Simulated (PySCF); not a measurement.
**What a change does: single-point calculation on H2**

System: H2.
Method of run 1: RKS PBE0-D4/def2-TZVPP, density fitting (PySCF 2.14.0).

The geometry comes from this level: PBE0-D4/def2-TZVP. Text and figures count atoms from 1; the logs count them from 0 in places.

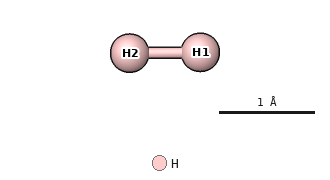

**Figure 1.** The structure (ball-and-stick view, seen on its broad side; atoms are numbered from 1 in the order of the input).

## The input, run 1
```python
import json, numpy as np
from pyscf import gto, scf, dft, mp, cc
EV, BOHR = 27.211386245988, 0.529177210903
mol = gto.M(atom="""
H 0.714599 -2.361576 -0.157515
H 1.055344 -1.888526 0.307798
""", basis="def2-tzvpp", charge=0, spin=0, max_memory=8670, verbose=0)
def mean_field(mol, dm=None):
    mf = dft.RKS(mol, xc="pbe0").density_fit()
    mf.conv_tol = 1e-9; mf.grids.level = 4
    mf.kernel(dm0=dm)
    if not mf.converged: mf = mf.newton().run(mf.mo_coeff, mf.mo_occ)
    assert mf.converged
    return mf
def d4(mol):
    from pyscf.dispersion.dftd4 import DFTD4Dispersion
    real = gto.M(atom=[(mol.atom_pure_symbol(i), mol.atom_coord(i)) for i in range(2)], unit='B', charge=mol.charge, spin=None, basis='def2-svp', verbose=0)
    r = DFTD4Dispersion(real, xc="pbe0", atm=True).get_dispersion(grad=True); return r["energy"], r["gradient"]
def energy_and_gradient(mol, dm=None):
    mf = mean_field(mol, dm); e, g = d4(mol)
    return mf, (mf.e_tot + e) * EV, (mf.nuc_grad_method().kernel()[:2] + g) * EV / BOHR
out = {}
mf = mean_field(mol); e = d4(mol)[0]
out.update(energy=(mf.e_tot + e) * EV, converged=True, dispersion=e * EV)
out['s2'] = mf.spin_square()[0]; out['nelec'] = mol.nelec
print(f"Total energy {out['energy']:.6f} eV, <S^2> {out['s2']:.4f}")
json.dump(out, open("out.json", "w"), default=float)
```

Launched with:
```bash
OMP_NUM_THREADS=4 python run.py
```

Hardware: 4 threads of Intel Xeon @ 2.50GHz, 180 GiB of memory available, shared host.

## Output (run 1)
```
Total energy -31.798207 eV, <S^2> 0.0000
```

For run 2 the input was changed thus:
```diff
-    mf = dft.RKS(mol, xc="pbe0").density_fit()
+    mf = dft.RKS(mol, xc="pbe").density_fit()
-    r = DFTD4Dispersion(real, xc="pbe0", atm=True).get_dispersion(grad=True); return r["energy"], r["gradient"]
+    r = DFTD4Dispersion(real, xc="pbe", atm=True).get_dispersion(grad=True); return r["energy"], r["gradient"]
```

Predict how the results change.

The total energies belong to different models, so their difference says nothing on which is more stable or more accurate. The functional changes from PBE0 to PBE.

## Output (run 2)
```
Total energy -31.737578 eV, <S^2> 0.0000
```

## The two runs side by side

| quantity | run 1 | run 2 |
| --- | --- | --- |
| outcome | converged | converged |
| total energy (hartree) | −1.168563 | −1.166334 |
| basis functions | 28 | 28 |
| wall time (shared host) | 1.5 s | 1.8 s |
